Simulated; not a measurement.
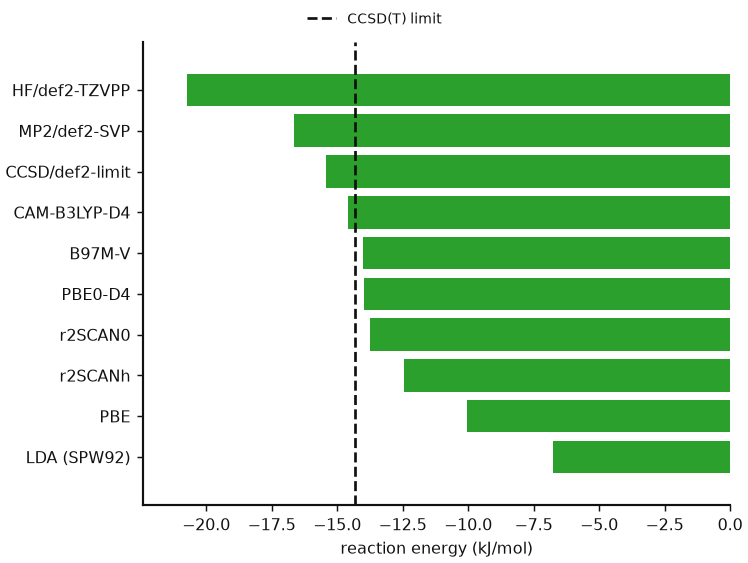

Electronic reaction energy of CH₅GeNO (C[O][Ge][NH2]) [singlet] + SiH₄O (O[SiH3]) → GeSiNH₅O ([NH2][Ge][O][SiH3]) [singlet] + CH₄O (CO) (SMILES in brackets) at several levels (functionals in def2-TZVPP unless a basis is named), isolated molecules at PBE0-D4 triple-zeta geometries, minima by their frequencies, no zero-point or thermal terms. The line is frozen-core CCSD(T) at the basis limit (MP2 extrapolated from triple and quadruple zeta, plus CCSD(T) less MP2 in a smaller set). No dispersion term is added to r2SCAN0, r2SCANh and PBE. The distance of MP2/def2-SVP to the limit includes basis error.

Which level comes closest to the line (CCSD(T) limit), and which misses most?

Answer. Closest CAM-B3LYP-D4 (−14.6 kJ/mol) and B97M-V (−14.0 kJ/mol), against −14.3 kJ/mol; farthest LDA (SPW92) (−6.7 kJ/mol).

What range do the values span, the line included?

Answer. From −20.7 kJ/mol (HF/def2-TZVPP) to −6.7 kJ/mol (LDA (SPW92)).

Note: no scalar relativity up to krypton; outer-core shells are correlated without core-valence functions, which makes the correlated values less sure; one conformer of each flexible molecule.
